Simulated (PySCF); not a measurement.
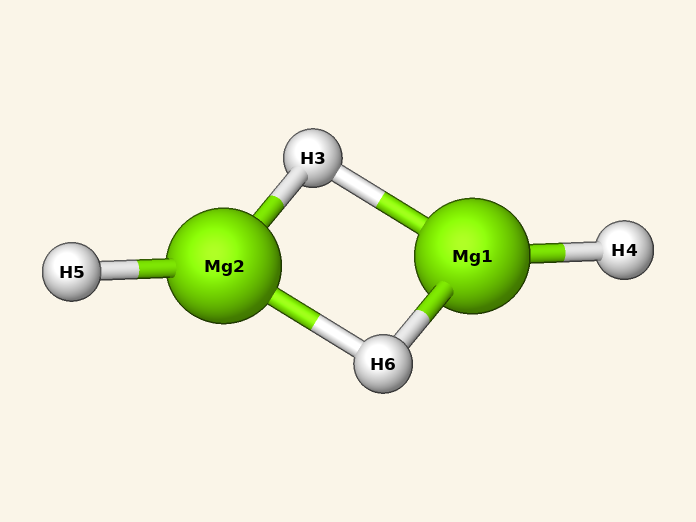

Every bond is drawn as one stick. The computed structure is the end point of a PBE0/def2-TZVP optimisation. Computed with PBE0/def2-TZVP (PySCF 2.14.0).

List the Mayer bond orders of Mg1–H4, Mg1–H3 (one bond of each equivalent set).

```json
{"bond": "Mg1–H4", "Mayer order": "0.93", "length (Å)": "1.700"}
{"bond": "Mg1–H3", "Mayer order": "0.42", "length (Å)": "1.880"}
```

Cost: the PySCF run behind this (6 atoms in its input) took 39 s of wall time on 2 threads of Arm Neoverse N1. The host was shared, so the time is rough.
